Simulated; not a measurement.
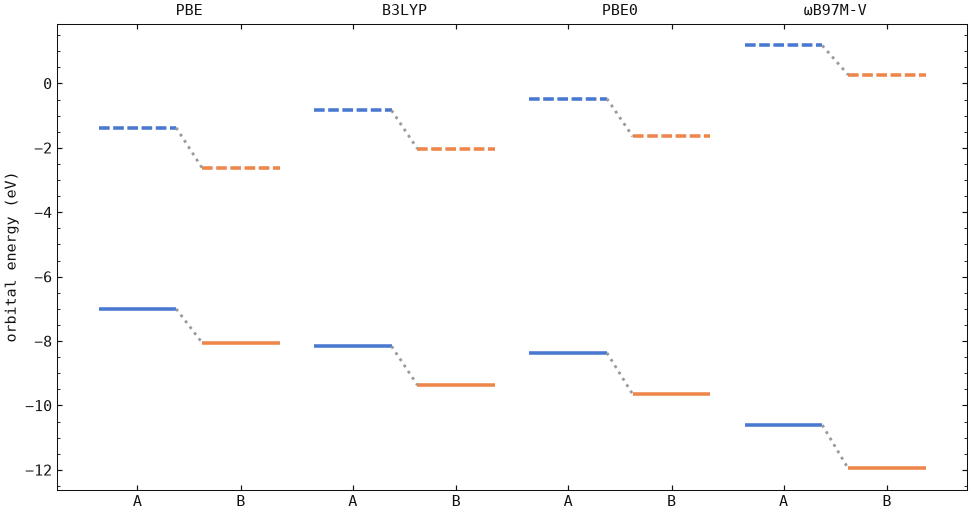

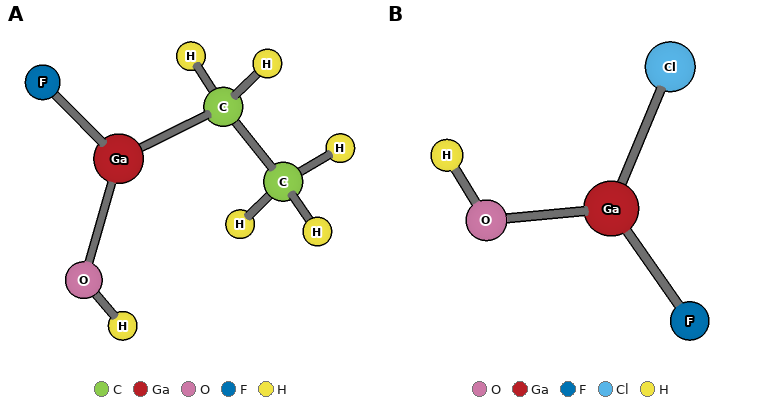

One change: A, C₂H₆FGaO (SMILES C[CH2][Ga]([OH])[F]), becomes B, GaHOClF (SMILES [OH][Ga]([F])[Cl]). C₂H₅ on Ga is replaced by Cl. HOMO (solid) and LUMO (dashed) computed in def2-TZVPP at PBE0-D4/def2-TZVP geometries, both minima by their frequencies, gas phase. Empty levels above zero depend strongly on the basis.

Q: What does the change do to HOMO and LUMO?

A: PBE: the HOMO falls by 1.05 eV, the LUMO falls by 1.25 eV, and the separation goes from 5.63 to 5.43 eV. B3LYP: the HOMO falls by 1.20 eV, the LUMO falls by 1.19 eV, and the separation goes from 7.32 to 7.34 eV. PBE0: the HOMO falls by 1.29 eV, the LUMO falls by 1.17 eV, and the separation goes from 7.89 to 8.01 eV. ωB97M-V: the HOMO falls by 1.35 eV, the LUMO falls by 0.91 eV, and the separation goes from 11.79 to 12.22 eV.

Q: Do the functionals agree on the effect?

A: They agree on the direction for both levels; the HOMO shift lies between −1.35 and −1.05 eV and the LUMO shift between −1.25 and −0.91 eV, while the separations themselves differ by up to 6.8 eV between functionals.

Known limits of this run: one conformer of each flexible molecule.
